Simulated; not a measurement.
# Atoms in PbI₂

PbI₂ in the cubic space group Fm3̄m, a = 7.790 Å. Cell and atoms were relaxed with PBEsol.

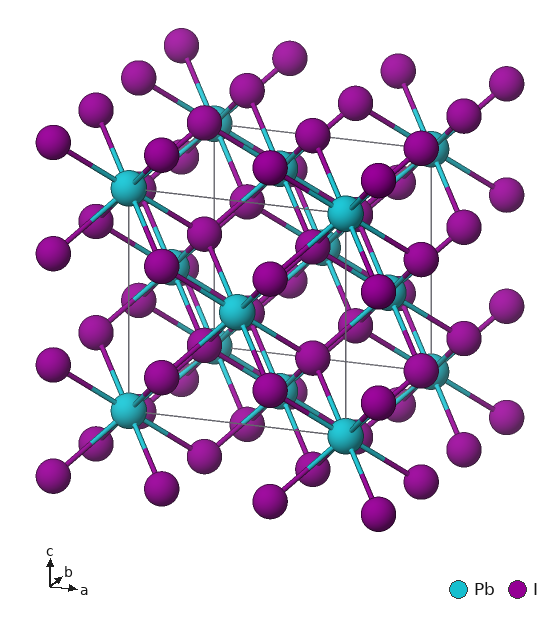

Thin lines mark the conventional cell. Atoms beyond the cell are drawn where they complete the neighbours of those inside.

## Exercises

1. By how many I atoms is Pb surrounded, and in which shape?
2. And seen from I: to which atoms is it bound?
3. Which formula do these two numbers give?

## Answers

1. Eight I, at the corners of a regular cube, 3.37 Å away.
2. To four Pb.
3. Each Pb has 8 bonds to I and each I has 4 to Pb, so there are 8/4 = 2 I for each Pb: PbI₂.

The structure was constructed for the calculation and doesn't come from an experiment.

Measured cost: 5.2 s on 4 threads of Arm Neoverse V1, shared host (cell relaxation, PBEsol, PbI2, 3 atoms, k-mesh 8×8×8, cutoff 420 eV).
